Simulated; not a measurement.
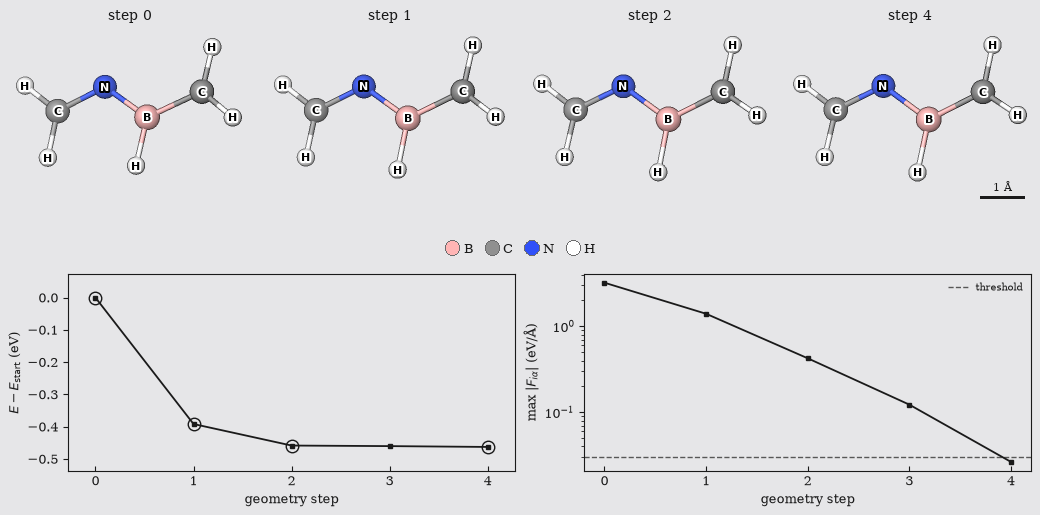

Frames of a relaxation of C₂H₅BN (charge −1), marked on the history of the run. The picture is a ball-and-stick view, seen at a tilt.



Computed with RKS PBE-D4/def2-SVPD.

The input:
```yaml
crystal:
  periodic: [false, false, false]
  atoms:
    - {symbol: B, position_ang: [-0.129638, 0.463744, -0.147609]}
    - {symbol: C, position_ang: [0.255684, 1.780885, 0.364751]}
    - {symbol: N, position_ang: [0.317871, -0.725231, 0.372653]}
    - {symbol: C, position_ang: [-0.046092, -1.855875, -0.107959]}
    - {symbol: H, position_ang: [-0.124910, 2.663911, -0.081358]}
    - {symbol: H, position_ang: [0.917434, 1.890805, 1.185485]}
    - {symbol: H, position_ang: [-0.848374, 0.351433, -1.038286]}
    - {symbol: H, position_ang: [-0.737081, -1.941160, -0.964367]}
    - {symbol: H, position_ang: [0.329103, -2.780635, 0.330982]}
basis:
  gaussian: {orbitals: def2-SVPD}
total_charge: -1
hamiltonian: {xc: pbe, dispersion: d4}
relax: {f_tol: 0.03, max_steps: 250}
```

Launched with:
```bash
dft run in.yaml --threads 2 --pin off --events-out ev --progress --plain --max-ram 4352MiB
```

Q: What happens along the run?

A: The energy falls by 0.463 eV in 4 geometry steps. The largest force component goes from 3.2 to 0.026 eV/Å. H7 moves most after the best rigid fit: 0.17 Å. Largest moves by element: H 0.17 Å, B 0.07 Å, C 0.06 Å, N 0.05 Å. Near-neighbour distances that change, for instance: B1–N3 1.373 → 1.489 Å, B1–H7 1.150 → 1.255 Å, C2–H5 1.060 → 1.107 Å, C4–H9 1.090 → 1.117 Å. Bond angles that change, for instance: H5–C2–H6 117.6° → 113.8°, B1–C2–H5 120.5° → 124.0°, C2–B1–N3 124.1° → 121.5°. From step 0 to 1: H7 moves most (0.11 Å), energy −0.392 eV. From step 1 to 2: H7 moves most (0.07 Å), energy −0.067 eV. From step 2 to 4: H7 moves most (0.02 Å), energy −0.004 eV.

The run behind this (9 atoms in its input) took 11 s (wall time) on 2 threads of Arm Neoverse V1. The host was shared, so the time is rough. The program was a development build.
